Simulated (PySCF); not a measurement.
Geometry relaxation, with input and output: C3H5B

System: C3H5B, SMILES BCC#C.
Method: PBE0-D3(BJ)/def2-SVP geometry optimisation, gas phase (PySCF 2.14.0).

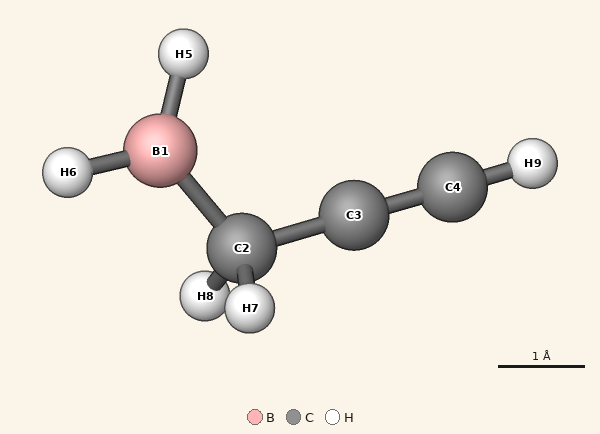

*The input geometry (ball-and-stick view, seen at a tilt; atoms are numbered from 1 in the order of the input).*

### Results in brief

| quantity | value |
| --- | --- |
| outcome | converged |
| total energy | −141.789974 hartree |
| dipole moment | 0.81 D |
| point group | C1 |
| hardware | 1 CPU thread, shared host |
| wall time | 13 s |
| peak memory | 0.34 GiB |

### The input
```
{"job": {"xc": "PBE0", "basis": "def2-SVP", "d3": "d3bj", "grid": 1, "shake": 0.01, "kind": "geom"}, "charge": 0, "multiplicity": 1}
B     -1.288700     0.752330     0.106890
C     -0.429760    -0.521990    -0.000310
C      0.988090    -0.321360    -0.072660
C      2.226020    -0.154160    -0.119270
H     -0.842980     1.839130     0.023280
H     -2.468180     0.651990     0.232220
H     -0.634660    -1.193700     0.837940
H     -0.720720    -1.062870    -0.900290
H      3.228690    -0.006530    -0.141520
```

The first line tells a small driver script what to run in PySCF; the rest is the geometry in Å.

Launch command:
```bash
OMP_NUM_THREADS=1 python <driver script> task.json out
```

### Log
```
step   0  E = -141.78121607  max force = 0.129491
step   1  E = -141.78792991  max force = 0.013166
step   2  E = -141.78910482  max force = 0.006693
step   3  E = -141.78981793  max force = 0.003378
step   4  E = -141.78992752  max force = 0.001395
step   5  E = -141.78996311  max force = 0.001182
step   6  E = -141.78997255  max force = 0.000556
step   7  E = -141.78997437  max force = 0.000121
optimisation converged
```

### Trajectory as extended XYZ (Å, eV, eV/Å), 8 frames, from step=0 to step=7
```
9
Properties=species:S:1:pos:R:3:forces:R:3 step=0 energy=-3858.06340
B    -1.2887    0.7523    0.1069   -0.5460   0.0197  -0.0843
C    -0.4298   -0.5220   -0.0003    0.5966  -0.0007   0.1553
C     0.9881   -0.3214   -0.0727    4.7608   0.6442  -0.1160
C     2.2260   -0.1542   -0.1193   -6.6587  -0.8965   0.2362
H    -0.8430    1.8391    0.0233    0.4002   0.6435  -0.0204
H    -2.4682    0.6520    0.2322   -0.4826  -0.1428   0.1014
H    -0.6347   -1.1937    0.8379   -0.3946  -0.3237   0.2473
H    -0.7207   -1.0629   -0.9003   -0.5590  -0.3617  -0.4217
H     3.2287   -0.0065   -0.1415    2.8832   0.4179  -0.0979
9
Properties=species:S:1:pos:R:3:forces:R:3 step=1 energy=-3858.24609
B    -1.2738    0.7006    0.1076   -0.0749  -0.0361  -0.0847
C    -0.4148   -0.6081    0.0034    0.3102  -0.0041   0.0202
C     1.0191   -0.3823   -0.0634    0.3697   0.6770  -0.0645
C     2.1615    0.0309   -0.1267    0.0345  -0.5230   0.1022
H    -0.7731    1.7898    0.0238    0.0748   0.0954   0.0126
H    -2.4688    0.6214    0.2360   -0.1251  -0.0993   0.0441
H    -0.6599   -1.2826    0.8427   -0.1641  -0.0819  -0.0199
H    -0.7503   -1.1427   -0.9064   -0.1751  -0.0703   0.0292
H     3.2178    0.2560   -0.1505   -0.2500   0.0423  -0.0390
9
Properties=species:S:1:pos:R:3:forces:R:3 step=2 energy=-3858.27806
B    -1.2968    0.7056    0.1011   -0.0642  -0.0312   0.0107
C    -0.3993   -0.5789    0.0022    0.2523   0.0395   0.0185
C     1.0388   -0.3495   -0.0624   -0.2286   0.3314  -0.0434
C     2.1966    0.0033   -0.1226    0.1545  -0.3442   0.0606
H    -0.8371    1.8184    0.0262    0.0276  -0.0046  -0.0074
H    -2.4911    0.5700    0.2400    0.0008  -0.0454  -0.0057
H    -0.6580   -1.2591    0.8357   -0.0460  -0.0149  -0.0084
H    -0.7487   -1.1245   -0.8981   -0.0470  -0.0203   0.0011
H     3.2533    0.1978   -0.1555   -0.0494   0.0895  -0.0260
9
Properties=species:S:1:pos:R:3:forces:R:3 step=3 energy=-3858.29747
B    -1.3291    0.7080    0.1006    0.0034   0.0097   0.0103
C    -0.3806   -0.5360    0.0035   -0.0165  -0.0389   0.0241
C     1.0529   -0.3015   -0.0611   -0.1601   0.0956  -0.0236
C     2.2340   -0.0403   -0.1167   -0.0121  -0.1737   0.0172
H    -0.9127    1.8399    0.0273   -0.0351  -0.0276   0.0007
H    -2.5164    0.5047    0.2361    0.0519   0.0197  -0.0168
H    -0.6452   -1.2257    0.8293    0.0511   0.0142   0.0176
H    -0.7367   -1.0933   -0.8894    0.0416   0.0211  -0.0233
H     3.2916    0.1272   -0.1630    0.0759   0.0799  -0.0061
9
Properties=species:S:1:pos:R:3:forces:R:3 step=4 energy=-3858.30045
B    -1.3365    0.7105    0.1005   -0.0154  -0.0149   0.0088
C    -0.3761   -0.5236    0.0052   -0.0655  -0.0360   0.0126
C     1.0545   -0.2889   -0.0615   -0.0484   0.0365  -0.0101
C     2.2425   -0.0615   -0.1152    0.0279  -0.0717  -0.0008
H    -0.9466    1.8510    0.0289    0.0057  -0.0233  -0.0021
H    -2.5186    0.4854    0.2313    0.0054   0.0240  -0.0073
H    -0.6341   -1.2162    0.8310    0.0342   0.0209   0.0080
H    -0.7281   -1.0822   -0.8889    0.0273   0.0218  -0.0108
H     3.3008    0.1084   -0.1648    0.0286   0.0428   0.0018
9
Properties=species:S:1:pos:R:3:forces:R:3 step=5 energy=-3858.30142
B    -1.3423    0.7078    0.1015    0.0371   0.0049  -0.0057
C    -0.3771   -0.5221    0.0066   -0.0608  -0.0494   0.0053
C     1.0527   -0.2838   -0.0622    0.0165   0.0184   0.0019
C     2.2436   -0.0696   -0.1147    0.0148  -0.0107  -0.0063
H    -0.9434    1.8441    0.0284   -0.0170   0.0149   0.0016
H    -2.5252    0.4885    0.2281    0.0006   0.0078  -0.0002
H    -0.6272   -1.2154    0.8336    0.0112   0.0021  -0.0017
H    -0.7242   -1.0791   -0.8902    0.0077   0.0025   0.0010
H     3.3009    0.1127   -0.1645   -0.0102   0.0095   0.0040
9
Properties=species:S:1:pos:R:3:forces:R:3 step=6 energy=-3858.30168
B    -1.3392    0.7079    0.1010    0.0057  -0.0009  -0.0010
C    -0.3788   -0.5261    0.0067   -0.0075  -0.0136  -0.0030
C     1.0515   -0.2864   -0.0625    0.0286   0.0133   0.0023
C     2.2421   -0.0695   -0.1149   -0.0079  -0.0049  -0.0028
H    -0.9417    1.8449    0.0282    0.0025   0.0036  -0.0008
H    -2.5226    0.4927    0.2275   -0.0073   0.0016   0.0014
H    -0.6269   -1.2185    0.8347   -0.0021   0.0003  -0.0018
H    -0.7247   -1.0820   -0.8909   -0.0016  -0.0012   0.0036
H     3.2982    0.1202   -0.1632   -0.0105   0.0017   0.0020
9
Properties=species:S:1:pos:R:3:forces:R:3 step=7 energy=-3858.30173
B    -1.3379    0.7072    0.1007   -0.0004   0.0008   0.0000
C    -0.3795   -0.5286    0.0065    0.0045  -0.0019  -0.0030
C     1.0509   -0.2874   -0.0625   -0.0038   0.0030   0.0023
C     2.2408   -0.0677   -0.1148    0.0062  -0.0007  -0.0015
H    -0.9375    1.8433    0.0274    0.0009   0.0001  -0.0008
H    -2.5221    0.4956    0.2277   -0.0018  -0.0002   0.0005
H    -0.6275   -1.2205    0.8348   -0.0023  -0.0004  -0.0002
H    -0.7254   -1.0845   -0.8910   -0.0010  -0.0016   0.0020
H     3.2961    0.1256   -0.1623   -0.0024   0.0010   0.0006
```

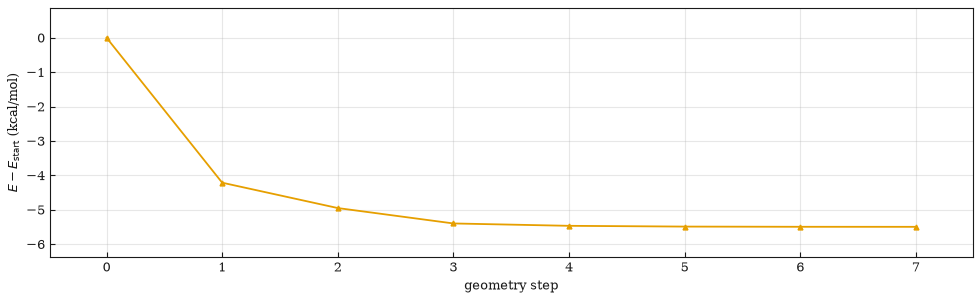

*Progress of the relaxation, step by step (steps are counted from 0).*

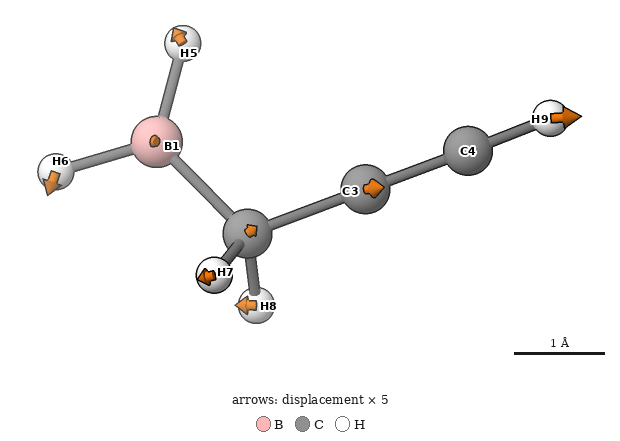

*The starting structure with the displacements as orange arrows, magnified 5 times (ball-and-stick view, seen at a tilt). The two geometries are laid on each other by the best rigid fit.*

Over 7 geometry steps the energy falls by 5.50 kcal/mol. Largest force component: 6.7 eV/Å at the start, 0.0062 eV/Å at the end. H9 moves most after the best rigid fit: 0.073 Å. By element the largest moves are H 0.073 Å, C 0.052 Å, B 0.022 Å. Distances before and after: C4–H9 1.014 → 1.074 Å, C3–C4 1.250 → 1.211 Å, B1–H5 1.178 → 1.207 Å, B1–C2 1.541 → 1.567 Å. Among the angles that change: B1–C2–H8 108.6° → 104.6°, C3–C2–H8 107.0° → 110.6°, H7–C2–H8 106.2° → 102.8°. (Atoms are counted from 1 in the order of the input.)

Hardware used: one thread of Arm Neoverse V1. The machine was shared with other jobs.
